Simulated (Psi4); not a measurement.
## Run report: SiN₂H₅OF, property calculation

- system: SiN₂H₅OF
- method: BP86/6-31G*, RKS (Psi4 1.11)

The geometry comes from this level: PBE0-D4/def2-TZVP.

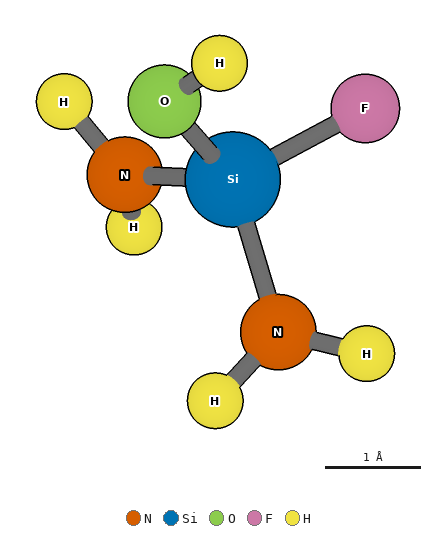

Fig. 1: The input geometry (ball-and-stick view, seen at a tilt).

Key numbers:

```csv
quantity,value
outcome,converged
total energy,−577.229314 hartree
basis functions,84
HOMO,−5.75 eV
LUMO,0.89 eV
dipole moment,1.06 D
hardware,"1 thread of Intel Xeon (Granite Rapids), 12 GiB of memory available, shared host"
wall time,25 s
peak memory,1.1 GiB
```

Input file (job.in):
```
memory 1600 mb

molecule mol {
  0 1
  N     -0.78574812     2.82589645    -0.04686521
  Si     0.11980864    -0.18216960    -0.56370530
  N     -0.92350916    -2.01274730     1.84777420
  O      3.15773235     0.04270781    -1.10567876
  F     -1.04671930    -1.56299248    -2.99823947
  H     -2.51012321     3.25618709     0.61850736
  H      0.08806124     4.29345776    -0.87702189
  H     -1.40066500    -3.83066383     1.57055138
  H     -0.45145557    -1.65105372     3.65189574
  H      3.90946541    -1.27537616    -2.09173785
  units bohr
  symmetry c1
}

set {
  basis                6-31G*
  reference            rks
  puream               true
  scf_type             pk
  dft_radial_points    150
  dft_spherical_points 974
}

e_tot, wfn = energy('bp86', return_wfn=True)
oeprop(wfn, 'DIPOLE', 'QUADRUPOLE', 'MULLIKEN_CHARGES', 'LOWDIN_CHARGES')
print_variables()
```

Launched with:
```bash
psi4 -n 1 job.in job.out
```

What the program printed:
```
Psi4 1.11 release

   => Loading Basis Set <=

    Name: 6-31G*
    Role: ORBITAL
    Keyword: BASIS

         ---------------------------------------------------------
                                   SCF
                              RKS Reference
                        1 Threads,   1525 MiB Core
         ---------------------------------------------------------

  ==> Geometry <==

    Molecular point group: c1
    Full point group: C1

    Geometry (in Bohr), charge = 0, multiplicity = 1:

       Center              X                  Y                   Z               Mass
    ------------   -----------------  -----------------  -----------------  -----------------
         N           -0.886472613342     3.054218485733     0.602038335695    14.003074004430
         SI           0.019084146658     0.046152435733     0.085198245695    27.976926534650
         N           -1.024233653342    -1.784425264267     2.496677745695    14.003074004430
         O            3.057007856658     0.271029845733    -0.456775214305    15.994914619570
         F           -1.147443793342    -1.334670444267    -2.349335924305    18.998403162730
         H           -2.610847703342     3.484509125733     1.267410905695     1.007825032230
         H           -0.012663253342     4.521779795733    -0.228118344305     1.007825032230
         H           -1.501389493342    -3.602341794267     2.219454925695     1.007825032230
         H           -0.552180063342    -1.422731684267     4.300799285695     1.007825032230
         H            3.808740916658    -1.047054124267    -1.442834304305     1.007825032230

  Running in c1 symmetry.

  Rotational constants: A =      0.13658  B =      0.13106  C =      0.11501 [cm^-1]
  Rotational constants: A =   4094.47918  B =   3929.05103  C =   3448.04891 [MHz]
  Nuclear repulsion =  266.084717607649509

  Charge       = 0
  Multiplicity = 1
  Electrons    = 50
  Nalpha       = 25
  Nbeta        = 25

  ==> Algorithm <==

  SCF Algorithm Type is PK.
  DIIS enabled.
  MOM disabled.
  Fractional occupation disabled.
  Guess Type is SAD.
  Energy threshold   = 1.00e-06
  Density threshold  = 1.00e-06
  Integral threshold = 1.00e-12

  ==> Primary Basis <==

  Basis Set: 6-31G*
    Blend: 6-31G*
    Number of shells: 42
    Number of basis functions: 84
    Number of Cartesian functions: 89
    Spherical Harmonics?: true
    Max angular momentum: 2

  ==> DFT Potential <==

   => LibXC <=

    Version 7.1.2

   => Composite Functional: BP86 <=

    BP86 GGA Exchange-Correlation Functional

    Deriv               =              1
    GGA                 =           TRUE
    Meta                =          FALSE

    Exchange Hybrid     =          FALSE
    MP2 Hybrid          =          FALSE

   => Exchange Functionals <=

    1.0000     XC_GGA_X_B88

   => Correlation Functionals <=

    1.0000     XC_GGA_C_P86

   => LibXC Density Thresholds  <==

    XC_GGA_C_P86:  1.00E-15
    XC_GGA_X_B88:  1.00E-15

   => Molecular Quadrature <=

    Radial Scheme          =       TREUTLER
    Pruning Scheme         =           NONE
    Nuclear Scheme         =       TREUTLER

    Blocking Scheme        =         OCTREE
    BS radius alpha        =              1
    Pruning alpha          =              1
    Radial Points          =            150
    Spherical Points       =            974
    Total Points           =        1378395
    Total Blocks           =           9193
    Max Points             =            256
    Max Functions          =             82
    Weights Tolerance      =       1.00E-15

  ==> Integral Setup <==

  Using in-core PK algorithm.
   Calculation information:
      Number of atoms:                  10
      Number of AO shells:              42
      Number of primitives:            107
      Number of atomic orbitals:        89
      Number of basis functions:        84

      Integral cutoff                 1.00e-12
      Number of threads:                 1

  Performing in-core PK
  Using 12748470 doubles for integral storage.
  We computed 377119 shell quartets total.
  Whereas there are 408156 unique shell quartets.

  ==> DiskJK: Disk-Based J/K Matrices <==

    J tasked:                  Yes
    K tasked:                   No
    wK tasked:                  No
    Memory [MiB]:              379
    Schwarz Cutoff:          1E-12

  Cached 25.0% of DFT collocation blocks in 0.647 [GiB].

  Minimum eigenvalue in the overlap matrix is 2.4641466148E-02.
  Reciprocal condition number of the overlap matrix is 5.6006434920E-03.
    Using symmetric orthogonalization.

  ==> Pre-Iterations <==

  SCF Guess: Superposition of Atomic Densities via on-the-fly atomic UHF (no occupation information).

   -------------------------
    Irrep   Nso     Nmo
   -------------------------
     A         84      84
   -------------------------
    Total      84      84
   -------------------------

  ==> Iterations <==

                        Total Energy        Delta E     RMS |[F,P]|

   @RKS iter SAD:  -576.73926705403892   -5.76739e+02   0.00000e+00
   @RKS iter   1:  -576.51281343918708    2.26454e-01   1.57503e-02 DIIS/ADIIS
   @RKS iter   2:  -575.24691499512392    1.26590e+00   2.42989e-02 DIIS/ADIIS
   @RKS iter   3:  -577.21686045859167   -1.96995e+00   2.15336e-03 DIIS/ADIIS
   @RKS iter   4:  -577.22226495725772   -5.40450e-03   1.75814e-03 DIIS/ADIIS
   @RKS iter   5:  -577.22910401839192   -6.83906e-03   2.47895e-04 DIIS/ADIIS
   @RKS iter   6:  -577.22930134252590   -1.97324e-04   6.64544e-05 DIIS
   @RKS iter   7:  -577.22931094614319   -9.60362e-06   3.44747e-05 DIIS
   @RKS iter   8:  -577.22931419950601   -3.25336e-06   6.17657e-06 DIIS
   @RKS iter   9:  -577.22931431771110   -1.18205e-07   9.05070e-07 DIIS
  Energy and wave function converged.

  ==> Post-Iterations <==

   Electrons on quadrature grid:
      Ntotal   =   49.9999999812 ; deviation = -1.880e-08

    Orbital Energies [Eh]
    ---------------------

    Doubly Occupied:

       1A    -65.498870     2A    -24.255813     3A    -18.773546
       4A    -13.984229     5A    -13.983642     6A     -5.089775
       7A     -3.503094     8A     -3.500972     9A     -3.500076
      10A     -1.052324    11A     -0.906847    12A     -0.775196
      13A     -0.756895    14A     -0.502699    15A     -0.453209
      16A     -0.446082    17A     -0.416392    18A     -0.387391
      19A     -0.378415    20A     -0.345915    21A     -0.322895
      22A     -0.291907    23A     -0.270423    24A     -0.214916
      25A     -0.211492

    Virtual:

      26A      0.032695    27A      0.073206    28A      0.082787
      29A      0.101598    30A      0.124334    31A      0.136582
      32A      0.163721    33A      0.173916    34A      0.194041
      35A      0.272998    36A      0.294600    37A      0.350997
      38A      0.361550    39A      0.476922    40A      0.581366
      41A      0.643001    42A      0.657649    43A      0.729088
      44A      0.750543    45A      0.800466    46A      0.841203
      47A      0.844993    48A      0.854902    49A      0.868170
      50A      0.918541    51A      0.921394    52A      0.965600
      53A      0.977045    54A      0.990636    55A      1.000550
      56A      1.029743    57A      1.131522    58A      1.169303
      59A      1.204500    60A      1.301629    61A      1.304018
      62A      1.326782    63A      1.462315    64A      1.607525
      65A      1.619815    66A      1.664234    67A      1.699196
      68A      1.746232    69A      1.763661    70A      1.780582
      71A      1.831665    72A      1.858608    73A      1.942155
      74A      2.016530    75A      2.051327    76A      2.082454
      77A      2.157110    78A      2.246276    79A      2.328749
      80A      2.333618    81A      2.397262    82A      2.481625
      83A      2.597881    84A      2.871909

    Final Occupation by Irrep:
              A
    DOCC [    25 ]
    NA   [    25 ]
    NB   [    25 ]

  @RKS Final Energy:  -577.22931431771110

   => Energetics <=

    Nuclear Repulsion Energy =            266.0847176076495089
    One-Electron Energy =               -1327.0543842735896760
    Two-Electron Energy =                 539.6781437211895991
    DFT Exchange-Correlation Energy =     -55.9377913729605751
    Empirical Dispersion Energy =           0.0000000000000000
    VV10 Nonlocal Energy =                  0.0000000000000000
    Total Energy =                       -577.2293143177111006

Computation Completed

Properties will be evaluated at   0.000000,   0.000000,   0.000000 [a0]

Properties computed using the SCF density matrix

 Multipole Moments:

 ------------------------------------------------------------------------------------
     Multipole            Electronic (a.u.)      Nuclear  (a.u.)        Total (a.u.)
 ------------------------------------------------------------------------------------

 L = 1.  Multiply by 2.5417464519 to convert [e a0] to [Debye]
 Dipole X            :         -0.1670750            0.1529633           -0.0141117
 Dipole Y            :         -1.7797747            1.6250527           -0.1547220
 Dipole Z            :         -3.8149498            4.2022754            0.3873257
 Magnitude           :                                                    0.4173239

 ------------------------------------------------------------------------------------

	total time  =         23 seconds =       0.38 minutes

Properties will be evaluated at   0.000000,   0.000000,   0.000000 [a0]
OEProp: No title given, name of density matrix used for the following properties is 'SCF density'

 Multipole Moments:

 ------------------------------------------------------------------------------------
     Multipole            Electronic (a.u.)      Nuclear  (a.u.)        Total (a.u.)
 ------------------------------------------------------------------------------------

 L = 1.  Multiply by 2.5417464519 to convert [e a0] to [Debye]
 Dipole X            :         -0.1670750            0.1529633           -0.0141117
 Dipole Y            :         -1.7797747            1.6250527           -0.1547220
 Dipole Z            :         -3.8149498            4.2022754            0.3873257
 Magnitude           :                                                    0.4173239

 L = 2.  Multiply by 1.3450342976 to convert [e a0^2] to [Debye ang]
 Quadrupole XX       :       -149.4351869          123.3436051          -26.0915818
 Quadrupole XY       :        -10.0957365            7.3164805           -2.7792560
 Quadrupole XZ       :         20.3313917          -23.0312771           -2.6998854
 Quadrupole YY       :       -174.1630106          152.9222040          -21.2408066
 Quadrupole YZ       :         -1.2125036           -0.2482820           -1.4607855
 Quadrupole ZZ       :       -149.8831712          124.7791281          -25.1040432
 Traceless XX        :          8.3919360          -10.3380406           -1.9461046
 Traceless YY        :        -16.3358877           19.2405583            2.9046706
 Traceless ZZ        :          7.9439517           -8.9025176           -0.9585660

 ------------------------------------------------------------------------------------
  Mulliken Charges: (a.u.)
   Center  Symbol    Alpha    Beta     Spin     Total
       1     N     3.91704  3.91704  0.00000 -0.83408
       2    SI     6.53356  6.53356  0.00000  0.93287
       3     N     3.92083  3.92083  0.00000 -0.84167
       4     O     4.33288  4.33288  0.00000 -0.66576
       5     F     4.68192  4.68192  0.00000 -0.36383
       6     H     0.33120  0.33120  0.00000  0.33759
       7     H     0.32959  0.32959  0.00000  0.34083
       8     H     0.33185  0.33185  0.00000  0.33630
       9     H     0.33251  0.33251  0.00000  0.33498
      10     H     0.28862  0.28862  0.00000  0.42276

   Total alpha = 25.00000, Total beta = 25.00000, Total charge = -0.00000

  Lowdin Charges: (a.u.)
   Center  Symbol    Alpha    Beta     Spin     Total
       1     N     3.80197  3.80197  0.00000 -0.60395
       2    SI     6.69378  6.69378  0.00000  0.61243
       3     N     3.80921  3.80921  0.00000 -0.61843
       4     O     4.25140  4.25140  0.00000 -0.50281
       5     F     4.62524  4.62524  0.00000 -0.25048
       6     H     0.37120  0.37120  0.00000  0.25760
       7     H     0.37037  0.37037  0.00000  0.25925
       8     H     0.37198  0.37198  0.00000  0.25604
       9     H     0.37191  0.37191  0.00000  0.25618
      10     H     0.33292  0.33292  0.00000  0.33415

  Total alpha = 25.00000, Total beta = 25.00000, Total charge = -0.00000

  Variable Map:
  ----------------------------------------------------------------------------
  "CURRENT ENERGY"              =>    -577.229314317711
  "CURRENT REFERENCE ENERGY"    =>    -577.229314317711
  "DD SOLVATION ENERGY"         =>       0.000000000000
  "DFT FUNCTIONAL TOTAL ENERGY" =>    -577.229314317711
  "DFT TOTAL ENERGY"            =>    -577.229314317711
  "DFT VV10 ENERGY"             =>       0.000000000000
  "DFT XC ENERGY"               =>     -55.937791372961
  "GRID ELECTRONS ALPHA"        =>      24.999999990602
  "GRID ELECTRONS BETA"         =>      24.999999990602
  "GRID ELECTRONS TOTAL"        =>      49.999999981204
  "NUCLEAR REPULSION ENERGY"    =>     266.084717607650
  "ONE-ELECTRON ENERGY"         =>   -1327.054384273590
  "PCM POLARIZATION ENERGY"     =>       0.000000000000
  "PE ENERGY"                   =>       0.000000000000
  "SCF ITERATION ENERGY"        =>    -577.229314317711
  "SCF ITERATIONS"              =>       9.000000000000
  "SCF TOTAL ENERGY"            =>    -577.229314317711
  "TWO-ELECTRON ENERGY"         =>     539.678143721190
  "XC GRID RADIAL POINTS"       =>     150.000000000000
  "XC GRID SPHERICAL POINTS"    =>     974.000000000000
  "XC GRID TOTAL POINTS"        => 1378395.000000000000

  Array Variable Map:
  ----------------------------------------------------------------------------
  "CURRENT DIPOLE"              =>      -0.014111684691 ... 0.387325685888 1 by 3
  "DIPOLE"                      =>      -0.014111684691 ... 0.387325685888 1 by 3
  "QUADRUPOLE"                  =>     -26.091581840754 ... -25.104043179399 1 by 6
  "SCF DIPOLE"                  =>      -0.014111684691 ... 0.387325685888 1 by 3
  "SCF TOTAL ENERGIES"          =>    -576.739267054039 ... -577.229314317711 1 by 10

    Psi4 run time: 0:00:23.92
```

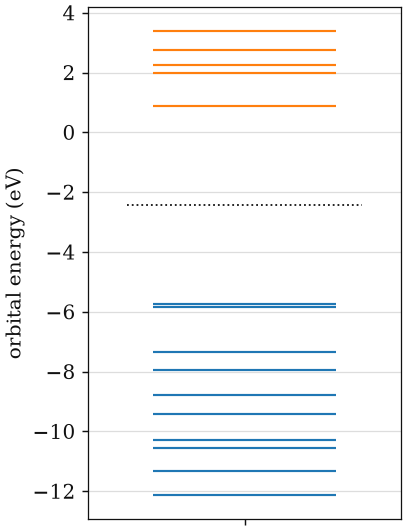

Fig. 2: Orbital energies near the frontier; the dotted line parts filled from empty levels, and levels within 0.02 eV of each other stand side by side. Highest filled −5.75 eV, lowest empty 0.89 eV, 6.64 eV apart.

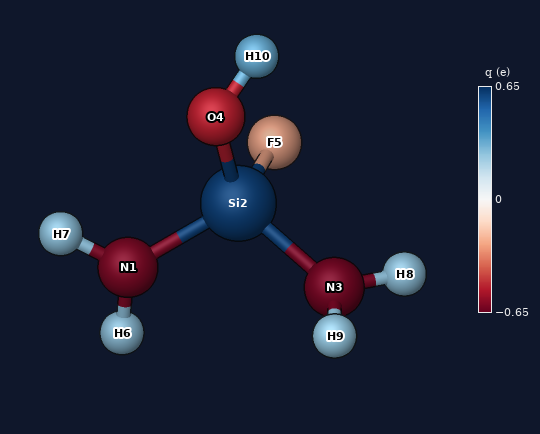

Fig. 3: Löwdin charges, as the colour of each atom (ball-and-stick view, seen at a tilt; atoms are numbered from 1 in the order of the input). By element: N −0.62 to −0.60, Si +0.61, O −0.50, F −0.25 and H +0.26 to +0.33 e.
